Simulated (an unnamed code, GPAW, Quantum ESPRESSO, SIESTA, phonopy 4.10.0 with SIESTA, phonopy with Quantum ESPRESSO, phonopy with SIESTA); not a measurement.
Consider SrLi, space group Pm-3m.

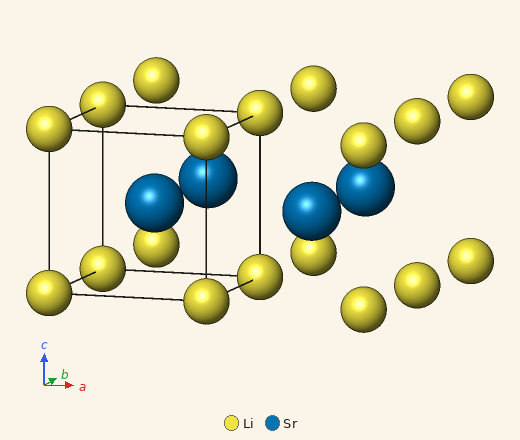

The structure (lithium yellow, strontium blue). 2×2×1 cells are drawn. Some periodic images of atoms are drawn too.

Symmetry: Pm-3m, No. 221, cubic system. Conventional cell: a = 4.102 Å, b = 4.102 Å, c = 4.102 Å, α = 90.00°, β = 90.00°, γ = 90.00°. Nearest to Li lie 8 Sr at 3.55 Å. Sr has 8 Li at 3.55 Å nearest. Farther neighbours are not listed.

```xyz
2
Lattice="4.1024 0.0000 0.0000 0.0000 4.1024 0.0000 0.0000 0.0000 4.1024" Properties=species:S:1:pos:R:3 pbc="T T T"
Li    0.0000    0.0000    0.0000
Sr    2.0512    2.0512    2.0512
```

Level of theory: DFT LDA, numerical atomic orbitals (DZP), PseudoDojo norm-conserving pseudopotentials converted to PSML, in phonopy 4.10.0 with SIESTA 5.4.2. Run with grid guard on, DZP basis, cutoff 800 Ry, orbital energy shift 0.01 Ry, smearing width 0.1 eV, 4×4×4 k-mesh, 2×2×2 supercell, displacement 0.03 Å, n displaced cells 2.

Phonopy, no LO-TO term.

What does the calculation give for the phonon branches?

With 2 atoms in the cell there are 6 branches, three of them acoustic and zero at Γ. The masses differ by a factor of 12.6 (Sr against Li): the 3 top branches, three for each Li, split off, and on this path no mode lies between 126 and 216 cm⁻¹. On this path the spectrum ends at 265 cm⁻¹ (at M). No branch goes imaginary on this path.

Phonopy, no LO-TO term. The phonon branches at the labelled points (cm⁻¹):

| point | branch 1 | branch 2 | branch 3 | branch 4 | branch 5 | branch 6 |
| --- | --- | --- | --- | --- | --- | --- |
| Γ | 0 | 0 | 0 | 258 | 258 | 258 |
| X | 61 | 61 | 116 | 216 | 259 | 259 |
| M | 44 | 77 | 77 | 239 | 239 | 265 |
| Γ | 0 | 0 | 0 | 258 | 258 | 258 |
| R | 126 | 126 | 126 | 225 | 225 | 225 |
| X | 61 | 61 | 116 | 216 | 259 | 259 |
| jump to R | 126 | 126 | 126 | 225 | 225 | 225 |
| M | 44 | 77 | 77 | 239 | 239 | 265 |

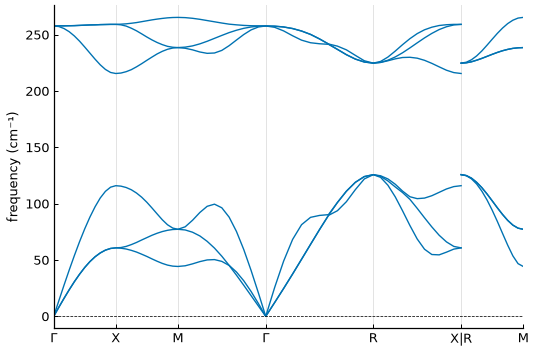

Phonon branches along the path.

Run time: 2.2 min on 4 threads of Arm Neoverse V2, shared host (SIESTA, forces on displaced supercells, LDA, SrLi, 2 atoms in the unit cell, k-mesh 4×4×4, basis DZP, supercell 2×2×2).

[Host names and launcher messages were left out of these logs when they were recorded.]

[Logs are printed without paths, hosts, clocks, repeated set-up lines and the standing remarks that a program may print on its own settings, such as how far it seeks lower states.]

[Hosts, paths, dates, database ids (printed as entryN), source tags and the programs' standing remarks are cut or masked in the printed files.]

[This study's Quantum ESPRESSO runs used version 7.5.]
